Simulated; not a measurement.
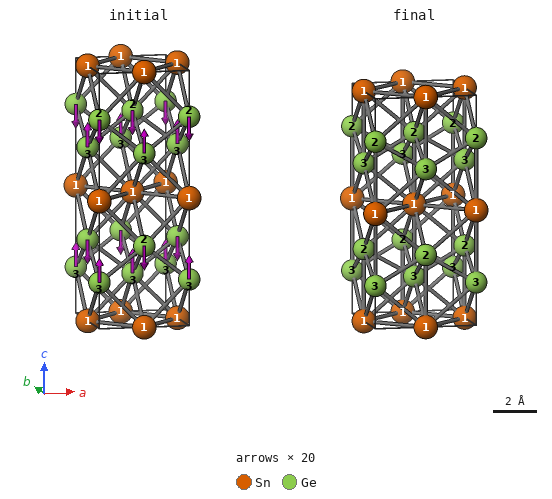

The structure of a crystal of SnGe$_{2}$ (a generated structure, set up in Fmmm) before (left) and after (right) a relaxation, at one scale. The purple arrows give the displacements (the part carried along by the change of the cell is left out), magnified 20 times.

Style: ball-and-stick. Shown: the conventional cell (4 times the calculation's cell), slightly off an axis. Lengths and directions refer to the drawn axes.

Computed with DFT PBE, scalar-relativistic, plane waves, PAW. Set-up: plane-wave cutoff 420 eV; k-point mesh 14 × 14 × 14; occupations gaussian; smearing width 0.1 eV; no spin polarisation; cell and atoms relaxed; force threshold 0.01 eV/Å; at most 80 steps.

> Summarise the run.

The largest moves relative to the cell, 0.060 Å, are those of Ge2 and Ge3. Ge3 goes along +c. Sn stays in place. Cell: a 4.360 → 4.894 Å (+12.3 %), b 5.003 → 4.898 Å (−2.1 %), c 12.226 → 11.020 Å (−9.9 %). Volume −0.9 %. Near-neighbour distances that change, for instance: Sn1–Ge2 3.897 → 3.453 Å, Ge2–Ge3 3.014 → 2.819 Å, Sn1–Sn1 3.318 → 3.462 Å, Sn1–Ge2 (another image) 3.342 → 3.198 Å. Bond angles that change, for instance: Ge3–Ge2–Ge3 104.7° → 120.6°, Sn1–Ge2–Ge3 83.1° → 69.8°, Sn1–Ge2–Sn1 89.1° → 99.9°. The space group (tolerance 0.01 Å) goes from Fmmm (No. 69) to I4/mmm (No. 139). After 10 accepted moves (13 points after the start) the energy has fallen by 10.8 meV per atom. The largest force component goes from 0.05 to 0.00051 eV/Å. Pressure: 0.31 GPa at the start and 0.01 GPa at the end. The line search rejected the trial step at point 7 of the run, counted from 0. At 2 points the geometry stayed and the basis and grid were re-selected for the new cell (energy shift of 0.8 meV per atom at most each time). The run took 7 min on 1 thread of Intel(R) Xeon(R) Platinum 8488C (Sapphire Rapids) (shared host), peak memory 0.91 GiB.
